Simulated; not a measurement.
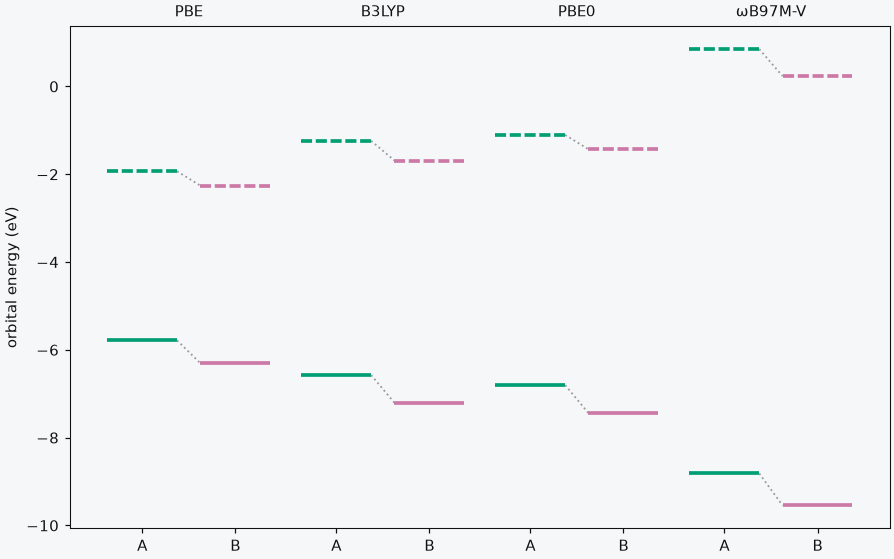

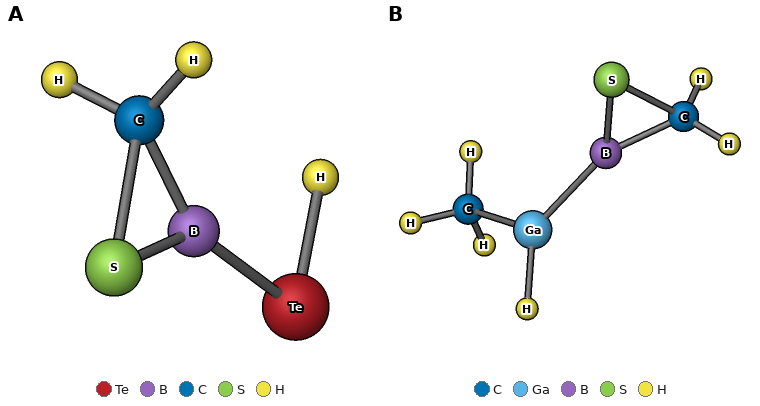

One change: A, CH₃BSTe (SMILES [TeH]B1CS1), becomes B, C₂H₆BGaS (SMILES [CH3][GaH][B]1CS1). TeH on B is replaced by CH₄Ga (bound through Ga). HOMO (solid) and LUMO (dashed) computed in def2-TZVPP at PBE0-D4/def2-TZVP geometries, both minima by their frequencies, gas phase. Empty levels above zero depend strongly on the basis.

What does the change do to HOMO and LUMO?

Answer. PBE: the HOMO falls by 0.52 eV, the LUMO falls by 0.33 eV, and the separation goes from 3.85 to 4.05 eV. B3LYP: the HOMO falls by 0.63 eV, the LUMO falls by 0.45 eV, and the separation goes from 5.34 to 5.52 eV. PBE0: the HOMO falls by 0.64 eV, the LUMO falls by 0.33 eV, and the separation goes from 5.70 to 6.01 eV. ωB97M-V: the HOMO falls by 0.73 eV, the LUMO falls by 0.62 eV, and the separation goes from 9.67 to 9.78 eV.

Do the functionals agree on the effect?

Answer. They agree on the direction for both levels; the HOMO shift lies between −0.73 and −0.52 eV and the LUMO shift between −0.62 and −0.33 eV, while the separations themselves differ by up to 5.8 eV between functionals.

Caveats: core potentials past krypton; spin-orbit coupling is left out, and with Te it can shift these values; one conformer of each flexible molecule.
